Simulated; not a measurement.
**PbS2: how the settings move a single-point run**

How sensitive is a single-point run of PbS2 to its settings? A reference run comes first, then six runs with altered input. The cell is built on a prototype (3R-MoS2 type) and needn't be the phase found in nature.

Method: reference: DFT, PBE, plane waves, PAW.

2 further runs of the same task are left out: 2 that didn't finish.

## (1) The structure to begin with

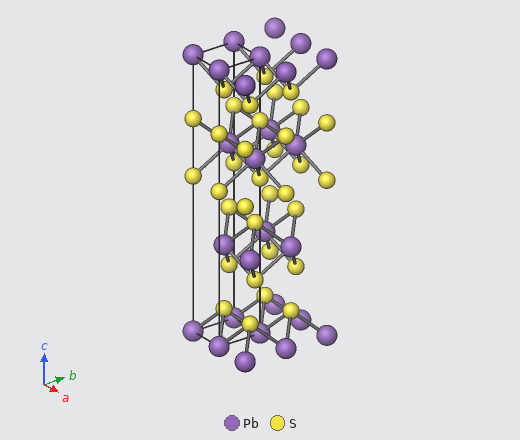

Start, viewed slightly off an axis; lead purple, sulfur yellow. 2×2×1 cells are drawn. Atoms on the faces are drawn again on the opposite ones. The cell drawn here is the conventional one.

Coordinates:

```cif
data_structure
_symmetry_space_group_name_H-M 'P 1'
_symmetry_Int_Tables_number 1
_cell_length_a 5.8407
_cell_length_b 5.8407
_cell_length_c 5.8407
_cell_angle_alpha 38.292
_cell_angle_beta 38.292
_cell_angle_gamma 38.292
_cell_volume 68.72
loop_
_atom_site_label
_atom_site_type_symbol
_atom_site_fract_x
_atom_site_fract_y
_atom_site_fract_z
_atom_site_occupancy
Pb1 Pb 0.99876 0.99876 0.99876 1
S1 S 0.43780 0.43780 0.43780 1
S2 S 0.23010 0.23010 0.23010 1
```

## (2) The reference run

input.yaml

```yaml
crystal:
  lattice:
    - [1.9156248489, 1.1059865221, 5.4056713763]
    - [-1.9156248489, 1.1059865221, 5.4056713763]
    - [0.0, -2.2119730443, 5.4056713763]
  atoms:
    - { symbol: Pb, position: [-0.0012367131, -0.0012367131, -0.0012367131] }
    - { symbol: S, position: [0.4378043362, 0.4378043362, 0.4378043362] }
    - { symbol: S, position: [0.2300990436, 0.2300990436, 0.2300990436] }
kpoints:
  mp_grid: { grid: [6, 6, 6] }
hamiltonian:
  xc: pbe
scf:
  occupations: { method: fermi_dirac, width: 0.02 }
  n_extra_bands: 4
output:
  forces: true
  stress: true
  eigenvalues: true
```

Launch:

```
$ dft run input.yaml --threads 4 --pin off --max-ram 3686MiB --backend cpu --events-out ev --progress --plain --runs-dir out
```

Excerpt of the output:

```text
[...]
Basis set: ecut = 420 eV, 1369 PW (Γ), FFT grids on a1−a3, a2−a3, a3, exchange–correlation on 54×54×80 points (8 copies of the dense FFT grid, shifted against one another)
[...]
k-points: 32 of 216 (time reversal used)
[...]
SCF iter   1: F=—  HF=-13709.996963 eV  |F-HF|=—  |Δ(HF+E_count)|=         —  Δρ=2.86e-3  dr2=1.17e-2  ethr=1.77e-3  ⟨swp⟩=7.4  Hψ=3231  notcnv=0
preconditioner: auto → Kerker (q_TF=auto, 2.320 Å⁻¹)  [metal: Δε(μ)=0.030 eV  Ē_g=13.239 eV  σ=0.020 eV  W_gap=0.32  n_scr=14 (ndim 8)  ℏωp=22.8 eV  f_vac=0.004  D(μ)=3.37/eV (n_scr^D=28)]
SCF iter   2: F=—  HF=-13709.993762 eV  |F-HF|=—  |Δ(HF+E_count)|=   3.20e-3  Δρ=1.36e-3  dr2=2.49e-3  ethr=4.51e-5  ⟨swp⟩=2.3  Hψ=1085  notcnv=0
[...]
SCF iter   6: F=—  HF=-13709.993627 eV  |F-HF|=—  |Δ(HF+E_count)|=   1.73e-6  Δρ=1.80e-5  dr2=4.49e-7  ethr=1.68e-8  ⟨swp⟩=2.0  Hψ=734  notcnv=0
SCF iter   7: F=-13709.993627 eV  HF=-13709.993627 eV  |F-HF|=1.86e-8  |Δ(HF+E_count)|=   1.39e-7  Δρ=7.68e-6  dr2=6.76e-8  ethr=3.85e-10  ⟨swp⟩=6.0  Hψ=2663  notcnv=0
[...]
SCF converged after 7 iterations
Free energy (F): -13709.993627 eV
[...]
E sigma→0 (E₀):  -13709.991361 eV
[...]
Fermi energy:    7.951812 eV
[...]
  P = ⅓ Tr σ = 2.4296 GPa (24.296 kbar)
[...]
```

It took 2 s on 4 threads of Arm Neoverse N1, shared host; peak memory 0.37 GiB.

## (3) Variant: mp_grid.grid [8, 8, 1]

input.yaml, as its differences from that of step 2:

```diff
@@ -10,3 +10,3 @@
 kpoints:
-  mp_grid: { grid: [6, 6, 6] }
+  mp_grid: { grid: [8, 8, 1] }
 hamiltonian:
```

Launch:

```
$ dft run input.yaml --threads 4 --pin off --max-ram 3686MiB --backend cpu --events-out ev --progress --plain --runs-dir out
```

Output, shortened:

```text
Warning: crystal.symmetry: narrowed to the stabiliser of the k-point mesh — unitary ops 6 → 2; excluded 4 operations that carry a point of the 8×8×1 mesh (shift [0, 0, 0]) off the mesh (the run samples exactly the mesh kpoints.mp_grid names, as under crystal.symmetry.detect: false, and [...]
Warning: RAYON_NUM_THREADS=4 ignored (pool sized by the plan → 4); use --threads N
[...]
scf.n_extra_bands = 4 over 13 filled bands (N_el = 26.0): the run solves 17 bands
[...]
Pseudopotentials: kind: paw
Pseudopotential: Pb, paw, valence charge 14, recommended cutoff 420 eV (normal), Pb.paw
Pseudopotential: S, paw, valence charge 6, recommended cutoff 420 eV (normal), S.paw
Functional definition: PBE
[...]
Crystal: 3 atoms, lattice volume = 68.717 Å³
Basis set: ecut = 420 eV, 1369 PW (Γ), FFT grids on a1−a3, a2−a3, a3, exchange–correlation on 54×54×80 points (8 copies of the dense FFT grid, shifted against one another)
Bands: 17, of which v1, the nominal top of the filled ones, is band 13 counted from 1 (12 counted from 0)
Symmetry: 2 space group operations
k-points: 21 of 64 (time reversal used)
[...]
SCF iter   1: F=—  HF=-13710.252333 eV  |F-HF|=—  |Δ(HF+E_count)|=         —  Δρ=1.02e-2  dr2=6.91e-2  ethr=1.77e-3  ⟨swp⟩=7.8  Hψ=2149  notcnv=0
[...]
SCF iter   8: F=-13710.230365 eV  HF=-13710.230365 eV  |F-HF|=6.88e-10  |Δ(HF+E_count)|=   8.66e-8  Δρ=4.01e-6  dr2=1.58e-8  ethr=3.85e-10  ⟨swp⟩=5.4  Hψ=1540  notcnv=0
[...]
SCF converged after 8 iterations
Free energy (F): -13710.230365 eV
[...]
E sigma→0 (E₀):  -13710.227721 eV
Entropy (-TS):   -0.005289 eV (-1.763 meV/atom)
Fermi energy:    8.216175 eV
[...]
--- Forces (eV/Å), atoms counted from 1 ---
  atom   1  Pb     0.00000000     0.05902608     0.02058564
  atom   2  S      0.00000000     0.95305561     0.46889770
  atom   3  S      0.00000000    -1.01208382    -0.48949914
[...]
--- Stress (GPa, compression-positive) ---
        3.693310       0.000000       0.000000
        0.000000       4.765989       4.480920
        0.000000       4.480920      -3.296185
  P = ⅓ Tr σ = 1.7210 GPa (17.210 kbar)
--- Band table (eV; the first three rows and the last of 21) ---
  k-point 0: bands = ["-8.7599", "-8.7593", "-8.6833", "-8.6425", "-8.6416", "-6.2970", "-3.6852", "0.1712", "6.5074", "6.5884", "6.7108", "6.8680", "6.9014", "7.2974", "12.4989", "12.6234", "12.6356"]
[...]
```

Run time: 1.6 s. Hardware: 4 threads of Arm Neoverse N1, shared host; peak memory 0.35 GiB.

Changing the k-point mesh moves the energy by -78.9 meV/atom, and the pressure goes from 2.4 to 1.7 GPa and the largest force goes from 0.20 to 1.12 eV/Å. Sampling errors of the energy have no fixed sign.

## (4) Changed: pseudopotentials.kind nc

input.yaml, as its differences from that of step 2:

```diff
@@ -13,2 +13,3 @@
   xc: pbe
+  pseudopotentials: { kind: nc }
 scf:
```

Launch:

```
$ dft run input.yaml --threads 4 --pin off --max-ram 3686MiB --backend cpu --events-out ev --progress --plain --runs-dir out
```

Output, shortened:

```text
Warning: RAYON_NUM_THREADS=4 ignored (pool sized by the plan → 4); use --threads N
[...]
scf.n_extra_bands = 4 over 13 filled bands (N_el = 26.0): the run solves 17 bands
[...]
Pseudopotentials: kind: nc
Pseudopotential: Pb, nc, valence charge 14, recommended cutoff 850 eV (normal), Pb.nc.paw
Pseudopotential: S, nc, valence charge 6, recommended cutoff 770 eV (normal), S.nc.paw (PseudoDojo's, or run here from an input of PseudoDojo's: the run reads no file of this project's for it)
Functional definition: PBE
[...]
Crystal: 3 atoms, lattice volume = 68.717 Å³
Basis set: ecut = 850 eV, 3835 PW (Γ), FFT grids on a1−a3, a2−a3, a3, exchange–correlation on 80×80×120 points (8 copies of the dense FFT grid, shifted against one another)
Bands: 17, of which v1, the nominal top of the filled ones, is band 13 counted from 1 (12 counted from 0)
Symmetry: 6 space group operations
[...]
SCF iter   9: F=-2852.987593 eV  HF=-2852.987593 eV  |F-HF|=6.78e-10  |Δ(HF+E_count)|=   2.57e-7  Δρ=5.73e-6  dr2=2.07e-8  ethr=3.85e-10  ⟨swp⟩=14.8  Hψ=5371  notcnv=0
[...]
SCF converged after 9 iterations
Free energy (F): -2852.987593 eV
[...]
E sigma→0 (E₀):  -2852.985332 eV
Entropy (-TS):   -0.004523 eV (-1.508 meV/atom)
Fermi energy:    8.162113 eV
[...]
--- Forces (eV/Å), atoms counted from 1 ---
  atom   1  Pb     0.00000000    -0.00000000     0.04751508
  atom   2  S      0.00000000    -0.00000000     0.15201229
  atom   3  S      0.00000000     0.00000000    -0.19952677
[...]
--- Stress (GPa, compression-positive) ---
        2.553401       0.000000      -0.000000
        0.000000       2.553401       0.000000
        0.000000       0.000000       2.279113
  P = ⅓ Tr σ = 2.4620 GPa (24.620 kbar)
--- Band table (eV; the first three rows and the last of 32) ---
  k-point 0: bands = ["-8.6047", "-8.6047", "-8.5348", "-8.4895", "-8.4895", "-6.0602", "-3.4277", "0.3667", "6.7932", "6.7932", "6.9500", "7.1323", "7.1323", "7.5091", "12.7333", "12.8459", "12.8459"]
[...]
```

Wall time 7.7 s (4 threads of Arm Neoverse N1, shared host); peak memory 0.41 GiB.

A change of potentials puts the total energy on another scale; pressure, gap, moments and forces, where computed, barely move. The two sets of potentials agree on what can be compared. Cost: 9 SCF cycles against 7, 7.7 s against 2 s.

## (5) Changed: mixing.ndim 30

input.yaml, as its differences from that of step 2:

```diff
@@ -16,2 +16,4 @@
   n_extra_bands: 4
+  mixing: { ndim: 30 }
+  max_iter: 96
 output:
```

Launch:

```
$ dft run input.yaml --threads 4 --pin off --max-ram 3686MiB --backend cpu --events-out ev --progress --plain --runs-dir out
```

Output, shortened:

```text
Warning: RAYON_NUM_THREADS=4 ignored (pool sized by the plan → 4); use --threads N
[...]
scf.n_extra_bands = 4 over 13 filled bands (N_el = 26.0): the run solves 17 bands
[...]
Pseudopotentials: kind: paw
Pseudopotential: Pb, paw, valence charge 14, recommended cutoff 420 eV (normal), Pb.paw
Pseudopotential: S, paw, valence charge 6, recommended cutoff 420 eV (normal), S.paw
Functional definition: PBE
[...]
Crystal: 3 atoms, lattice volume = 68.717 Å³
Basis set: ecut = 420 eV, 1369 PW (Γ), FFT grids on a1−a3, a2−a3, a3, exchange–correlation on 54×54×80 points (8 copies of the dense FFT grid, shifted against one another)
Bands: 17, of which v1, the nominal top of the filled ones, is band 13 counted from 1 (12 counted from 0)
Symmetry: 6 space group operations
Space group: R3m (ITA 160), of the structure as read, at distance tolerance 4.1e-5 Å
k-points: 32 of 216 (time reversal used)
[...]
SCF iter   7: F=-13709.993627 eV  HF=-13709.993627 eV  |F-HF|=9.82e-10  |Δ(HF+E_count)|=   8.29e-8  Δρ=2.76e-6  dr2=6.37e-9  ethr=3.85e-10  ⟨swp⟩=5.1  Hψ=2422  notcnv=0
[...]
SCF converged after 7 iterations
Free energy (F): -13709.993627 eV
[...]
E sigma→0 (E₀):  -13709.991361 eV
Entropy (-TS):   -0.004533 eV (-1.511 meV/atom)
Fermi energy:    7.951819 eV
[...]
--- Forces (eV/Å), atoms counted from 1 ---
  atom   1  Pb     0.00000000    -0.00000000     0.04659962
  atom   2  S      0.00000000    -0.00000000     0.14943563
  atom   3  S     -0.00000000     0.00000000    -0.19604421
[...]
--- Stress (GPa, compression-positive) ---
        2.516758       0.000000      -0.000000
        0.000000       2.516758       0.000000
        0.000000       0.000000       2.255296
  P = ⅓ Tr σ = 2.4296 GPa (24.296 kbar)
--- Band table (eV; the first three rows and the last of 32) ---
  k-point 0: bands = ["-8.8170", "-8.8170", "-8.7467", "-8.7027", "-8.7027", "-6.2715", "-3.6402", "0.1615", "6.5805", "6.5805", "6.7405", "6.9184", "6.9184", "7.2995", "12.5168", "12.6252", "12.6252"]
[...]
```

It took 2 s on 4 threads of Arm Neoverse N1, shared host; peak memory 0.37 GiB.

Energy and cycle count are those of the reference, so the change (mixing) left the result and the number of cycles as they were.

## (6) Variant: mp_grid.shift [0, 0, 0.5]

input.yaml, as its differences from that of step 2:

```diff
@@ -10,3 +10,3 @@
 kpoints:
-  mp_grid: { grid: [6, 6, 6] }
+  mp_grid: { grid: [6, 6, 6], shift: [0, 0, 0.5] }
 hamiltonian:
```

Launch:

```
$ dft run input.yaml --threads 4 --pin off --max-ram 3686MiB --backend cpu --events-out ev --progress --plain --runs-dir out
```

Output, shortened:

```text
Warning: crystal.symmetry: narrowed to the stabiliser of the k-point mesh — unitary ops 6 → 2; excluded 4 operations that carry a point of the 6×6×6 mesh (shift [0, 0, 0.5]) off the mesh (the run samples exactly the mesh kpoints.mp_grid names, as under crystal.symmetry.detect: false, and [...]
Warning: RAYON_NUM_THREADS=4 ignored (pool sized by the plan → 4); use --threads N
[...]
scf.n_extra_bands = 4 over 13 filled bands (N_el = 26.0): the run solves 17 bands
[...]
Pseudopotentials: kind: paw
Pseudopotential: Pb, paw, valence charge 14, recommended cutoff 420 eV (normal), Pb.paw
Pseudopotential: S, paw, valence charge 6, recommended cutoff 420 eV (normal), S.paw
Functional definition: PBE
[...]
Crystal: 3 atoms, lattice volume = 68.717 Å³
Basis set: ecut = 420 eV, 1369 PW (Γ), FFT grids on a1−a3, a2−a3, a3, exchange–correlation on 54×54×80 points (8 copies of the dense FFT grid, shifted against one another)
Bands: 17, of which v1, the nominal top of the filled ones, is band 13 counted from 1 (12 counted from 0)
Symmetry: 2 space group operations
k-points: 63 of 216 (time reversal used)
[...]
SCF iter   1: F=—  HF=-13710.010218 eV  |F-HF|=—  |Δ(HF+E_count)|=         —  Δρ=2.87e-3  dr2=8.85e-3  ethr=1.77e-3  ⟨swp⟩=7.4  Hψ=6374  notcnv=0
[...]
SCF iter   7: F=-13710.007677 eV  HF=-13710.007677 eV  |F-HF|=1.70e-8  |Δ(HF+E_count)|=   1.52e-7  Δρ=5.75e-6  dr2=3.22e-8  ethr=3.85e-10  ⟨swp⟩=6.0  Hψ=5252  notcnv=0
[...]
SCF converged after 7 iterations
Free energy (F): -13710.007677 eV
[...]
E sigma→0 (E₀):  -13710.006357 eV
Entropy (-TS):   -0.002640 eV (-0.880 meV/atom)
Fermi energy:    7.890826 eV
[...]
--- Forces (eV/Å), atoms counted from 1 ---
  atom   1  Pb     0.00000000     0.01048881     0.00543548
  atom   2  S      0.00000000     0.01053667     0.21742508
  atom   3  S      0.00000000    -0.02102623    -0.22286341
[...]
--- Stress (GPa, compression-positive) ---
        2.512855       0.000000       0.000000
        0.000000       2.808035       0.016229
        0.000000       0.016229       2.285738
  P = ⅓ Tr σ = 2.5355 GPa (25.355 kbar)
--- Band table (eV; the first three rows and the last of 63) ---
  k-point 0: bands = ["-8.8006", "-8.7862", "-8.7192", "-8.6926", "-8.6825", "-6.2012", "-3.6214", "0.2088", "5.6974", "6.1316", "6.4911", "6.8782", "7.5579", "7.8931", "12.2726", "12.5316", "12.7034"]
[...]
```

It took 3.6 s on 4 threads of Arm Neoverse N1, shared host; peak memory 0.4 GiB.

Changing the k-point mesh moves the energy by -4.7 meV/atom, and the largest force goes from 0.20 to 0.22 eV/Å. Sampling errors of the energy have no fixed sign. Cost: 3.6 s against 2 s.

## (7) Changed: ecutwfc 250

input.yaml, as its differences from that of step 2:

```diff
@@ -20 +20,3 @@
   eigenvalues: true
+basis:
+  ecutwfc: 250
```

Launch:

```
$ dft run input.yaml --threads 4 --pin off --max-ram 3686MiB --backend cpu --events-out ev --progress --plain --runs-dir out
```

Output, shortened:

```text
Warning: basis.ecutwfc = 250 eV is below the records' recommended 420 eV, and the density's cutoff is lower with it unless basis.ecutrho_ratio is high enough to keep the records' density cutoff: compare with a run at a higher cutoff
Warning: RAYON_NUM_THREADS=4 ignored (pool sized by the plan → 4); use --threads N
[...]
scf.n_extra_bands = 4 over 13 filled bands (N_el = 26.0): the run solves 17 bands
[...]
Pseudopotentials: kind: paw
Pseudopotential: Pb, paw, valence charge 14, recommended cutoff 420 eV (normal), Pb.paw
Pseudopotential: S, paw, valence charge 6, recommended cutoff 420 eV (normal), S.paw
Functional definition: PBE
[...]
Crystal: 3 atoms, lattice volume = 68.717 Å³
Basis set: ecut = 250 eV, 613 PW (Γ), FFT grids on a1−a3, a2−a3, a3, exchange–correlation on 40×40×64 points (8 copies of the dense FFT grid, shifted against one another)
Bands: 17, of which v1, the nominal top of the filled ones, is band 13 counted from 1 (12 counted from 0)
Symmetry: 6 space group operations
[...]
SCF iter   1: F=—  HF=-13709.252276 eV  |F-HF|=—  |Δ(HF+E_count)|=         —  Δρ=1.10e-2  dr2=5.32e-2  ethr=1.77e-3  ⟨swp⟩=7.1  Hψ=3171  notcnv=0
[...]
SCF iter   8: F=-13709.235890 eV  HF=-13709.235890 eV  |F-HF|=9.91e-9  |Δ(HF+E_count)|=   1.39e-7  Δρ=4.77e-6  dr2=1.82e-8  ethr=3.85e-10  ⟨swp⟩=5.2  Hψ=2251  notcnv=0
[...]
SCF converged after 8 iterations
Free energy (F): -13709.235890 eV
[...]
E sigma→0 (E₀):  -13709.233482 eV
Entropy (-TS):   -0.004816 eV (-1.605 meV/atom)
Fermi energy:    7.959824 eV
[...]
--- Forces (eV/Å), atoms counted from 1 ---
  atom   1  Pb    -0.00000000    -0.00000000     0.06385019
  atom   2  S      0.00000000    -0.00000000     0.19636162
  atom   3  S      0.00000000     0.00000000    -0.26023790
[...]
--- Stress (GPa, compression-positive) ---
        3.121332       0.000000       0.000000
        0.000000       3.121332       0.000000
        0.000000       0.000000       2.737384
  P = ⅓ Tr σ = 2.9933 GPa (29.933 kbar)
--- Band table (eV; the first three rows and the last of 32) ---
  k-point 0: bands = ["-8.9889", "-8.9889", "-8.9169", "-8.8820", "-8.8820", "-6.2578", "-3.6127", "0.1520", "6.5900", "6.5900", "6.7332", "6.9304", "6.9304", "7.3166", "12.5574", "12.6853", "12.6853"]
[...]
```

Run time: 1.3 s. Hardware: 4 threads of Arm Neoverse N1, shared host; peak memory 0.3 GiB.

Changing the cutoff moves the energy by +252.6 meV/atom, and the pressure goes from 2.4 to 3.0 GPa and the largest force goes from 0.20 to 0.26 eV/Å. The lower cutoff gives the higher energy: the smaller basis describes the state less well. The log warns that the cutoff is under what these potentials recommend, so the shift is basis error. Cost: 8 SCF cycles against 7, 1.3 s against 2 s.

## (8) Variant: n_extra_bands 24

input.yaml, as its differences from that of step 2:

```diff
@@ -15,3 +15,3 @@
   occupations: { method: fermi_dirac, width: 0.02 }
-  n_extra_bands: 4
+  n_extra_bands: 24
 output:
```

Launch:

```
$ dft run input.yaml --threads 4 --pin off --max-ram 3686MiB --backend cpu --events-out ev --progress --plain --runs-dir out
```

Output, shortened:

```text
Warning: RAYON_NUM_THREADS=4 ignored (pool sized by the plan → 4); use --threads N
[...]
scf.n_extra_bands = 24 over 13 filled bands (N_el = 26.0): the run solves 37 bands
[...]
Pseudopotentials: kind: paw
Pseudopotential: Pb, paw, valence charge 14, recommended cutoff 420 eV (normal), Pb.paw
Pseudopotential: S, paw, valence charge 6, recommended cutoff 420 eV (normal), S.paw
Functional definition: PBE
[...]
Crystal: 3 atoms, lattice volume = 68.717 Å³
Basis set: ecut = 420 eV, 1369 PW (Γ), FFT grids on a1−a3, a2−a3, a3, exchange–correlation on 54×54×80 points (8 copies of the dense FFT grid, shifted against one another)
Bands: 37, of which v1, the nominal top of the filled ones, is band 13 counted from 1 (12 counted from 0)
Symmetry: 6 space group operations
Space group: R3m (ITA 160), of the structure as read, at distance tolerance 4.1e-5 Å
k-points: 32 of 216 (time reversal used)
[...]
SCF iter   1: F=—  HF=-13709.996487 eV  |F-HF|=—  |Δ(HF+E_count)|=         —  Δρ=2.92e-3  dr2=1.25e-2  ethr=1.77e-3  ⟨swp⟩=7.2  Hψ=6434  notcnv=0  defer=268
[...]
SCF iter   7: F=-13709.993627 eV  HF=-13709.993627 eV  |F-HF|=1.51e-8  |Δ(HF+E_count)|=   1.71e-7  Δρ=4.20e-6  dr2=1.82e-8  ethr=3.85e-10  ⟨swp⟩=12.8  Hψ=8271  notcnv=0
[...]
SCF converged after 7 iterations
Free energy (F): -13709.993627 eV
[...]
E sigma→0 (E₀):  -13709.991361 eV
Entropy (-TS):   -0.004533 eV (-1.511 meV/atom)
Fermi energy:    7.951857 eV
[...]
--- Forces (eV/Å), atoms counted from 1 ---
  atom   1  Pb    -0.00000000    -0.00000000     0.04660275
  atom   2  S     -0.00000000    -0.00000000     0.14945427
  atom   3  S      0.00000000     0.00000000    -0.19607025
[...]
--- Stress (GPa, compression-positive) ---
        2.516781       0.000000      -0.000000
        0.000000       2.516781       0.000000
        0.000000       0.000000       2.255182
  P = ⅓ Tr σ = 2.4296 GPa (24.296 kbar)
--- Band table (eV; the first three rows and the last of 32) ---
[...]
```

It took 3.3 s on 4 threads of Arm Neoverse N1, shared host; peak memory 0.42 GiB.

Energy and cycle count are those of the reference, so the change (band count) left the result and the number of cycles as they were. Cost: 3.3 s against 2 s.

## (9) Comparison

```csv
run,ending,energy change,pressure (GPa),gap (eV),force (eV/Å),cycles,time
reference,converged,0,2.4,0.00,0.20,7,2 s
"1: mp_grid.grid [8, 8, 1]",converged,-78.9 meV/atom,1.7,0.00,1.12,8,1.6 s
2: pseudopotentials.kind nc,converged,not comparable,2.5,0.00,0.20,9,7.7 s
3: mixing.ndim 30,converged,0.0 meV/atom,2.4,0.00,0.20,7,2 s
"4: mp_grid.shift [0, 0, 0.5]",converged,-4.7 meV/atom,2.5,0.00,0.22,7,3.6 s
5: ecutwfc 250,converged,+252.6 meV/atom,3.0,0.00,0.26,8,1.3 s
6: n_extra_bands 24,converged,0.0 meV/atom,2.4,0.00,0.20,7,3.3 s
```

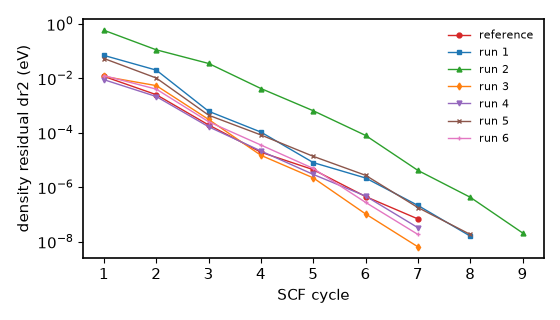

Residual by cycle in the longest SCF loop of each run; runs are numbered as in the table.

What this shows: Of the converged runs whose energies compare with the reference's, «ecutwfc 250» moves the energy most (+252.6 meV/atom). Semilocal functionals close small gaps, so the missing gap need not be the real solid's. Run 5 ran under the cutoff that the potentials recommend, as the log warns, so basis error is mixed into its values, and swamps them where the cutoff is far short. Of the variants the dearest is «pseudopotentials.kind nc» (7.7 s), the cheapest «ecutwfc 250» (1.3 s), on a shared host.
